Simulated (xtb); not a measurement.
# Geometry relaxation, with input and output: SiHCl₂ (charge −1) (part 1 of 3)

SiHCl₂, charge −1, computed with GFN2-xTB, ALPB solvent thf (xtb 6.7.1).

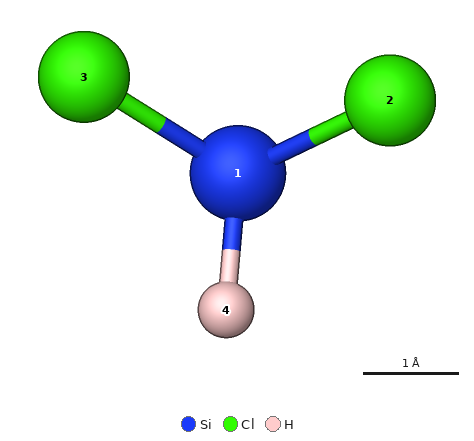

**Figure 1.** The starting structure (ball-and-stick view, seen at an oblique angle; atoms are numbered from 1 in the order of the input). Bond lengths as drawn: Cl–Si 2.04 to 2.12 Å and H–Si 1.47 Å.

## The input (input.xyz)
```
4

Si     0.72990000     0.22370000     1.21270000
Cl     2.12330000    -0.38130000     2.68740000
Cl     1.27380000     2.15450000     0.81970000
H     -0.61340000     0.18190000     1.81070000
```

## File xcontrol
```
$chrg -1
$spin 0
$end
```

Launched with:
```bash
xtb input.xyz --ohess --gfn 2 --alpb thf -I xcontrol --parallel 1 | tee run.log
```

## Log
```
* xtb version 6.7.1
   ID    Z sym.   atoms
    1   14 Si     1
    2   17 Cl     2, 3
    3    1 H      4

           -------------------------------------------------
          |                Calculation Setup                |
           -------------------------------------------------

          program call               : xtb input.xyz --ohess --gfn 2 --alpb thf -I xcontrol --parallel 1
          coordinate file            : input.xyz
          omp threads                :                     1

           -------------------------------------------------
          |                 G F N 2 - x T B                 |
           -------------------------------------------------

      * Hamiltonian:
        H0-scaling (s, p, d)           1.850000    2.230000    2.230000
        zeta-weighting                 0.500000
      * Dispersion:
        s8                             2.700000
        a1                             0.520000
        a2                             5.000000
        s9                             5.000000
      * Repulsion:
        kExp                           1.500000    1.000000
        rExp                           1.000000
      * Coulomb:
        alpha                          2.000000
        third order                    shell-resolved
        anisotropic                    true
        a3                             3.000000
        a5                             4.000000
        cn-shift                       1.200000
        cn-exp                         4.000000
        max-rad                        5.000000

      * Solvation model:               ALPB
        Solvent                        thf
        Parameter file                 internal GFN2-xTB/ALPB
        Dielectric constant                7.6000E+00
        Reference state                gsolv [1 M gas/solution]
        Free energy shift                  5.3248E-03 Eh       3.3414E+00 kcal/mol
        Temperature                        2.9815E+02 K
        Density                            8.8300E-01 kg/L
        Solvent mass                       7.2106E+01 g/mol
        Interaction kernel             P16
        Born radius scaling (c1)           1.7311E+00
        Born radii integrator          GBOBC
        Born offset                        0.0000E+00 a0       0.0000E+00 AA
        H-bond correction              true
        Ion screening                  false
        Surface tension                    1.0000E-05 Eh       1.5569E+01 dyn/cm
        Grid points                               230 per atom

          ...................................................
          :                      SETUP                      :
          :.................................................:
          :  # basis functions                  31          :
          :  # atomic orbitals                  28          :
          :  # shells                           10          :
          :  # electrons                        20          :
          :  max. iterations                   250          :
          :  Hamiltonian                  GFN2-xTB          :
          :  restarted?                      false          :
          :  GBSA solvation                   true          :
          :  PC potential                    false          :
          :  electronic temp.          300.0000000     K    :
          :  accuracy                    1.0000000          :
          :  -> integral cutoff          0.2500000E+02      :
          :  -> integral neglect         0.1000000E-07      :
          :  -> SCF convergence          0.1000000E-05 Eh   :
          :  -> wf. convergence          0.1000000E-03 e    :
          :  Broyden damping             0.4000000          :
          :  net charge                         -1          :
          :  unpaired electrons                  0          :
          ...................................................

 iter      E             dE          RMSdq      gap      omega  full diag
   1    -11.6599272 -0.116599E+02  0.151E+01    3.25       0.0  T
   2    -11.6787860 -0.188588E-01  0.822E+00    3.48       1.0  T
   3    -11.6795157 -0.729713E-03  0.215E+00    3.72       1.0  T
   4    -11.6796116 -0.958417E-04  0.652E-01    3.80       1.0  T
   5    -11.6796450 -0.334181E-04  0.178E-01    3.81       1.0  T
   6    -11.6796578 -0.128310E-04  0.108E-01    3.81       1.0  T
   7    -11.6796715 -0.136516E-04  0.404E-02    3.81       1.2  T
   8    -11.6796735 -0.201790E-05  0.309E-02    3.81       1.6  T
   9    -11.6796748 -0.134893E-05  0.214E-02    3.81       2.3  T
  10    -11.6796758 -0.961105E-06  0.939E-03    3.81       5.3  T
  11    -11.6796759 -0.165190E-06  0.457E-03    3.81      10.9  T
  12    -11.6796760 -0.331509E-07  0.281E-03    3.81      17.8  T
  13    -11.6796760 -0.734000E-08  0.104E-03    3.81      47.9  T
  14    -11.6796760 -0.139550E-08  0.440E-04    3.81     113.7  T
  15    -11.6796760 -0.103652E-09  0.860E-05    3.81     581.1  T

   *** convergence criteria satisfied after 15 iterations ***

         #    Occupation            Energy/Eh            Energy/eV
      -------------------------------------------------------------
         1        2.0000           -1.0133443             -27.5745
       ...           ...                  ...                  ...
         4        2.0000           -0.4032572             -10.9732
         5        2.0000           -0.4001666             -10.8891
         6        2.0000           -0.3894910             -10.5986
         7        2.0000           -0.3815952             -10.3837
         8        2.0000           -0.3777593             -10.2794
         9        2.0000           -0.3747518             -10.1975
        10        2.0000           -0.2509653              -6.8291 (HOMO)
        11                         -0.1109360              -3.0187 (LUMO)
        12                         -0.1038164              -2.8250
        13                         -0.0443160              -1.2059
        14                          0.0397095               1.0805
        15                          0.0534172               1.4536
       ...                                ...                  ...
        28                          0.7701593              20.9571
      -------------------------------------------------------------
                  HL-Gap            0.1400293 Eh            3.8104 eV
             Fermi-level           -0.1809506 Eh           -4.9239 eV

 SCC (total)                   0 d,  0 h,  0 min,  0.006 sec
 SCC setup                      ...        0 min,  0.000 sec (  2.786%)
 Dispersion                     ...        0 min,  0.000 sec (  0.411%)
 classical contributions        ...        0 min,  0.000 sec (  0.096%)
 integral evaluation            ...        0 min,  0.001 sec ( 13.381%)
 iterations                     ...        0 min,  0.004 sec ( 62.501%)
 molecular gradient             ...        0 min,  0.001 sec ( 19.337%)
 printout                       ...        0 min,  0.000 sec (  1.257%)

         :::::::::::::::::::::::::::::::::::::::::::::::::::::
         ::                     SUMMARY                     ::
         :::::::::::::::::::::::::::::::::::::::::::::::::::::
         :: total energy             -11.662424039665 Eh    ::
         :: w/o Gsasa/hb/shift       -11.658358126182 Eh    ::
         :: gradient norm              0.057418337859 Eh/a0 ::
         :: HOMO-LUMO gap              3.810392163669 eV    ::
         ::.................................................::
         :: SCC energy               -11.679675726118 Eh    ::
         :: -> isotropic ES            0.127057010775 Eh    ::
         :: -> anisotropic ES         -0.017592205189 Eh    ::
         :: -> anisotropic XC         -0.010202074081 Eh    ::
         :: -> dispersion             -0.003827728638 Eh    ::
         :: -> Gsolv                  -0.073264939465 Eh    ::
         ::    -> Gelec               -0.069199025983 Eh    ::
         ::    -> Gsasa               -0.007506259079 Eh    ::
         ::    -> Ghb                 -0.001884469847 Eh    ::
         ::    -> Gshift               0.005324815444 Eh    ::
         :: repulsion energy           0.017251686453 Eh    ::
         :: add. restraining           0.000000000000 Eh    ::
         :: total charge              -1.000000000000 e     ::
         :::::::::::::::::::::::::::::::::::::::::::::::::::::

      -----------------------------------------------------------
     |                   =====================                   |
     |                        A N C O P T                        |
     |                   =====================                   |
     |               Approximate Normal Coordinate               |
     |                Rational Function Optimizer                |
      -----------------------------------------------------------

          ...................................................
          :                      SETUP                      :
          :.................................................:
          :   optimization level            normal          :
          :   max. optcycles                   200          :
          :   ANC micro-cycles                  20          :
          :   degrees of freedom                 6          :
          :.................................................:
          :   RF solver                   davidson          :
          :   write xtbopt.log                true          :
          :   linear?                        false          :
          :   energy convergence         0.5000000E-05 Eh   :
          :   grad. convergence          0.1000000E-02 Eh/α :
          :   maximum RF displ.          1.0000000          :
          :   Hlow (freq-cutoff)         0.1000000E-01      :
          :   Hmax (freq-cutoff)         5.0000000          :
          :   S6 in model hess.         20.0000000          :
          ...................................................

generating ANC from exact Hessian ...
Using Lindh-Hessian (1995)
 Shifting diagonal of input Hessian by    8.7551062742698416E-003
 Lowest  eigenvalues of input Hessian
    0.000000    0.000000    0.000000    0.000000    0.000000    0.000000
    0.010000    0.016479    0.019810    0.211547    0.325426    0.514098
 Highest eigenvalues
    0.010000    0.016479    0.019810    0.211547    0.325426    0.514098

........................................................................
.............................. CYCLE    1 ..............................
........................................................................

 iter      E             dE          RMSdq      gap      omega  full diag
   1    -11.6796760 -0.116797E+02  0.387E-05    3.81       0.0  T
   2    -11.6796760 -0.358824E-12  0.319E-05    3.81    1569.7  T
   3    -11.6796760 -0.751399E-12  0.903E-06    3.81    5539.9  T
     SCC iter.                  ...        0 min,  0.001 sec
     gradient                   ...        0 min,  0.001 sec
 * total energy  :   -11.6624240 Eh     change       -0.4330758E-11 Eh
   gradient norm :     0.0574182 Eh/α   predicted     0.0000000E+00 (-100.00%)
   displ. norm   :     0.7282292 α      lambda       -0.3205477E-01
   maximum displ.:     0.5566176 α      in ANC's #2, #3, #1, ...

........................................................................
.............................. CYCLE    2 ..............................
........................................................................

 iter      E             dE          RMSdq      gap      omega  full diag
   1    -11.6824654 -0.116825E+02  0.320E+00    3.73       0.0  T
   2    -11.6832033 -0.737941E-03  0.202E+00    3.71       1.0  T
   3    -11.6834375 -0.234146E-03  0.453E-01    3.72       1.0  T
   4    -11.6834715 -0.340472E-04  0.323E-01    3.72       1.0  T
   5    -11.6835104 -0.389326E-04  0.967E-02    3.71       1.0  T
   6    -11.6835172 -0.671537E-05  0.456E-02    3.71       1.1  T
   7    -11.6835177 -0.556991E-06  0.414E-02    3.71       1.2  T
   8    -11.6835194 -0.163632E-05  0.106E-02    3.71       4.7  T
   9    -11.6835195 -0.130739E-06  0.684E-03    3.71       7.3  T
  10    -11.6835195 -0.567173E-07  0.579E-03    3.71       8.6  T
  11    -11.6835196 -0.624257E-07  0.202E-03    3.71      24.7  T
  12    -11.6835196 -0.671338E-08  0.754E-04    3.71      66.3  T
  13    -11.6835196 -0.459627E-09  0.521E-04    3.71      96.0  T
     SCC iter.                  ...        0 min,  0.003 sec
     gradient                   ...        0 min,  0.001 sec
 * total energy  :   -11.6760713 Eh     change       -0.1364730E-01 Eh
   gradient norm :     0.0185469 Eh/α   predicted    -0.2452699E-01 (  79.72%)
   displ. norm   :     0.3186699 α      lambda       -0.3007373E-02
   maximum displ.:     0.3104509 α      in ANC's #1, #2, #4, ...

........................................................................
.............................. CYCLE    3 ..............................
........................................................................
```

Run time: the xtb run behind this (4 atoms in its input) took 0.17 s of wall time on one thread of Arm Neoverse N1. The host was shared with other jobs.
